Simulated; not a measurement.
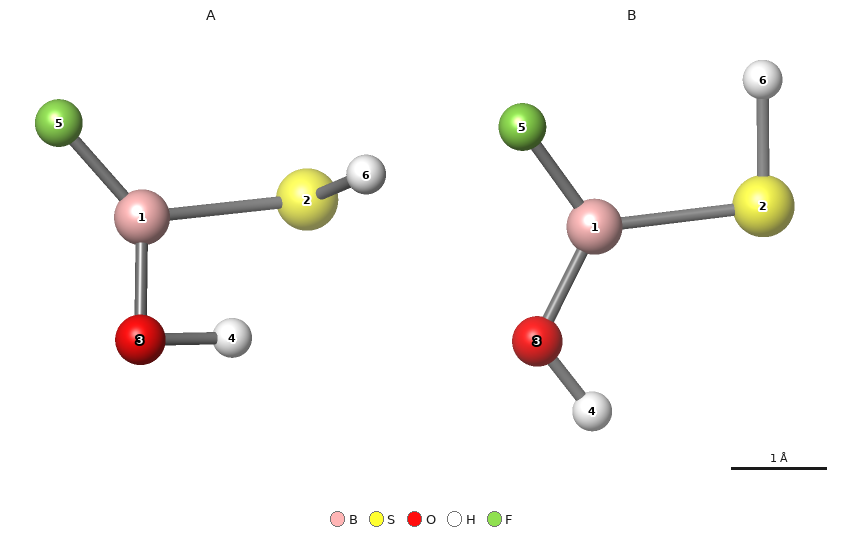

Two geometries of BH$_{2}$SOF (started from a transition state, displaced along its imaginary mode), drawn at one scale. One is the start of a relaxation, the other its converged end. The picture is a ball-and-stick view, seen at a tilt.

Theory: RKS PBE0-D4/def2-TZVP. (force threshold 0.005 eV/Å; at most 200 steps)

Which of the two is the end point?

Structure B is the relaxed one. Over 16 accepted moves (17 points after the start) the energy falls by 1.404 eV. Largest force component: 2.5 eV/Å at the start, 0.00073 eV/Å at the end. The line search rejected the trial step at point 12 of the run, counted from 0. The atom that moves furthest after the best rigid fit is H6 (1.13 Å). Largest moves by element: H 1.13 Å, S 0.67 Å, F 0.49 Å, O 0.38 Å, B 0.35 Å. Some distances before and after: S2–H4 1.786 → 2.815 Å, B1–H4 1.591 → 1.959 Å, B1–S2 1.934 → 1.820 Å, O3–H4 1.069 → 0.959 Å. Among the angles between lasting bonds that change: B1–O3–H4 82.7° → 115.1°, S2–B1–O3 101.7° → 122.6°, O3–B1–F5 134.0° → 117.3°. Among other motions, groups turn about B1–S2 by about 90°.

The PBE0-D4/def2-TZVP run behind this (6 atoms in its input) needed 39 s of wall time on 2 threads of Arm Neoverse V2. Command: `dft run in.yaml --threads 2 --pin off --events-out ev --progress --plain --max-ram 4352MiB`. The host was shared, and the program was a development build.
